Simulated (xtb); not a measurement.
## Run report: Ge$_{2}$H$_{6}$S, polarizability calculation

- system: Ge$_{2}$H$_{6}$S
- method: PTB (xtb 6.7.1 later snapshot)

The geometry comes from this level: PBE0-D4/def2-TZVP.

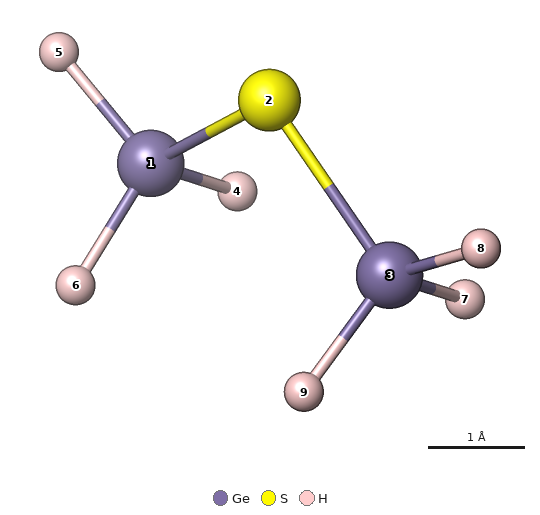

The structure as given in the input (ball-and-stick view, seen at a tilt; atoms are numbered from 1 in the order of the input). Sticks mark near contacts. Bond lengths as drawn: Ge–H 1.53 to 1.54 Å and Ge–S 2.22 Å.

Input file (input.xyz):
```
9
start
Ge    -0.83220     0.75580    -1.24300
S      1.25530     0.66910    -0.48830
Ge     0.92730    -0.72520     1.20980
H     -1.29580    -0.64930    -1.66190
H     -0.80610     1.70180    -2.44900
H     -1.76350     1.29700    -0.14550
H      0.37490    -2.06250     0.68920
H      2.29900    -0.92180     1.86550
H     -0.07030    -0.11130     2.20610
```

Launch command:
```bash
xtb input.xyz --alpha --ptb -c 0 | tee input.out
```

What the program printed:
```
* xtb version 6.7.1
   ID    Z sym.   atoms
    1   32 Ge     1, 3
    2   16 S      2
    3    1 H      4-9

           -------------------------------------------------
          |                Calculation Setup                |
           -------------------------------------------------

          program call               : xtb input.xyz --alpha --ptb -c 0
          coordinate file            : input.xyz
          omp threads                :                     1

           -------------------------------------------------
          |                      P T B                      |
           -------------------------------------------------

                              @@@ @

          ...................................................
          :                      SETUP                      :
          :.................................................:
          :  # atomic orbitals                  69          :
          :  # shells                           33          :
          :  # electrons                        20          :
          :  # open shells                       0          :
          :  max. iterations                     2          :
          :  Hamiltonian                       PTB          :
          :  PC potential                    false          :
          :  electronic temp.          300.0000000     K    :
          :  -> integral cutoff          0.2500000E+02      :
          :  verbosity level                     2          :
          ...................................................

          --- Calculation progress: ---
              1st iteration...
              2nd iteration...
          --- Two-step SCF done. ---

           -------------------------------------------------
          |                Property Printout                |
           -------------------------------------------------

    * Orbital Energies and Occupations

         #    Occupation            Energy/Eh            Energy/eV
      -------------------------------------------------------------
         1        2.0000           -0.8742092             -23.7884
         2        2.0000           -0.7422111             -20.1966
         3        2.0000           -0.6918473             -18.8261
         4        2.0000           -0.4621803             -12.5766
         5        2.0000           -0.4615665             -12.5599
         6        2.0000           -0.4527328             -12.3195
         7        2.0000           -0.4236261             -11.5275
         8        2.0000           -0.3983285             -10.8391
         9        2.0000           -0.3957004             -10.7676
        10        2.0000           -0.3247776              -8.8376 (HOMO)
        11                          0.1565851               4.2609 (LUMO)
        12                          0.1788108               4.8657
        13                          0.1844584               5.0194
        14                          0.2095662               5.7026
        15                          0.2436555               6.6302
        16                          0.2629532               7.1553
        17                          0.2830950               7.7034
        18                          0.3324038               9.0452
        19                          0.3496035               9.5132
        20                          0.3568517               9.7104
        21                          0.4017743              10.9328
       ...                                ...                  ...
        69                         59.2837354            1613.1925
      -------------------------------------------------------------
                  HL-Gap            0.4813627 Eh           13.0985 eV
             Fermi-level            0.0000000 Eh            0.0000 eV

    * Atomic partial charges (q)     Shell populations (p)
    ------------------------------------------------------------------------------------
      #  sym   q                     1          2          3          4          5
    ------------------------------------------------------------------------------------
      1  Ge    0.16166               0.72618    0.21628    1.79751    0.68486    0.41350
      2  S    -0.07018               1.17120    0.42099    3.31678    1.08438    0.07683
      3  Ge    0.16301               0.72603    0.21627    1.79649    0.68456    0.41364
      4  H    -0.04545               0.73032    0.24739    0.06774
      5  H    -0.03662               0.72545    0.24355    0.06762
      6  H    -0.04542               0.73033    0.24733    0.06776
      7  H    -0.04514               0.73014    0.24734    0.06767
      8  H    -0.03651               0.72542    0.24353    0.06756
      9  H    -0.04535               0.73032    0.24731    0.06772
    ------------------------------------------------------------------------------------
      total:   0.00000

Wiberg/Mayer (AO) data.
largest (>0.10) Wiberg bond orders for each atom

 ---------------------------------------------------------------------------
     #   Z sym  total        # sym  WBO       # sym  WBO       # sym  WBO
 ---------------------------------------------------------------------------
     1  32      3.942 --     2      1.013     5      0.970     6      0.966
                             4      0.965
     2  16      2.186 --     1      1.013     3      1.013
     3  32      3.942 --     2      1.013     8      0.970     7      0.966
                             9      0.965
     4   1      1.043 --     1      0.965
     5   1      1.034 --     1      0.970
     6   1      1.043 --     1      0.966
     7   1      1.043 --     3      0.966
     8   1      1.034 --     3      0.970
     9   1      1.043 --     3      0.965
 ---------------------------------------------------------------------------

Topologies differ in total number of bonds
Writing topology from bond orders to xtbtopo.mol

 --------------------------------------
    Molecular dipole moment (a.u.)
    X        Y        Z
 --------------------------------------
   -0.4158  -0.2308   0.1688
 --------------------------------------
    Total dipole moment (a.u. / Debye):
    0.5046   1.2827

 --------------------------------------
    Molecular quadrupole tensor: (a.u.)
         X         Y         Z
    X   -0.9629
    Y   -3.4290   -0.2050
    Z    2.7555    0.8162    1.1679

 --------------------------------------
    Numerical polarizability tensor: (a.u.)
         X         Y         Z
    X   65.6891   -0.8534    4.8982
    Y   -0.8534   59.1574   -7.8572
    Z    4.8982   -7.8572   64.9375
 --------------------------------------
    Total isotropic dipole polarizability (a.u. / Å³):
   63.2613   9.3744

------------------------------------------------------------------------
------------------------------------------------------------------------
 total:
 *  cpu-time:     0 d,  0 h,  0 min,  0.033 sec
 * ratio c/w:     1.000 speedup
 SCF:
 *  cpu-time:     0 d,  0 h,  0 min,  0.031 sec
 * ratio c/w:     1.000 speedup
```

Key numbers:

```csv
quantity,value
outcome,converged
electrons treated,20
HOMO,−8.84 eV
LUMO,4.26 eV
dipole moment,1.28 D
hardware,"1 thread of Arm Neoverse N1, 24 GiB of memory available, shared host"
peak memory,0.077 GiB
```
